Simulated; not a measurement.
Input

```
crystal:
  periodic: [false, false, false]
  atoms:
    - {symbol: B, position_ang: [-0.441445, 0.645132, -0.905516]}
    - {symbol: C, position_ang: [0.251705, 0.580738, 0.512435]}
    - {symbol: C, position_ang: [0.108014, -0.918738, 0.224647]}
    - {symbol: O, position_ang: [-0.523938, -0.706902, -1.068670]}
    - {symbol: H, position_ang: [-0.827513, 1.450723, -1.698429]}
    - {symbol: H, position_ang: [-0.317768, 0.948940, 1.366519]}
    - {symbol: H, position_ang: [1.276647, 0.945790, 0.587063]}
    - {symbol: H, position_ang: [-0.564912, -1.471267, 0.883148]}
    - {symbol: H, position_ang: [1.039208, -1.474418, 0.098802]}
basis:
  gaussian: {orbitals: def2-TZVPP}
hamiltonian: {xc: pbe0, dispersion: d4}
output: {orbitals: {seedname: orbitals}}
```

Command:

```sh
dft run in.yaml --threads 2 --pin off --events-out ev --progress --plain --max-ram 4352MiB
```

Geometry: PBE0-D4/def2-TZVP.

Theory: RKS PBE0-D4/def2-TZVPP.

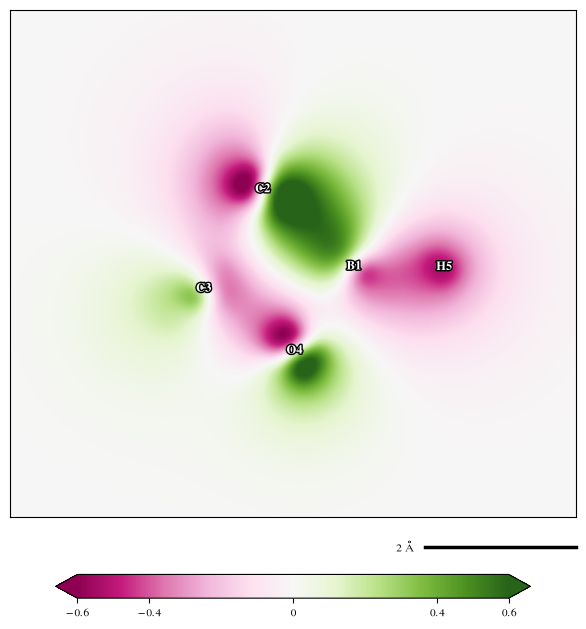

C2H5BO. The HOMO on the plane of atoms C2, B1 and O4 (values in Å⁻³ᐟ²; the overall sign is arbitrary).

### Describe this orbital and give its energy.

By Hirshfeld shares it lies mainly on C2 (about 35 %), B1 (about 25 %), O4 (about 15 %), H5 (about 15 %) and C3 (about 10 %). Its energy is −8.34 eV.

Cost: the PBE0-D4/def2-TZVPP run behind this (9 atoms in its input) took 2.7 s (wall time) on 2 threads of Arm Neoverse V1. The host was shared with other jobs. The program was a development build.
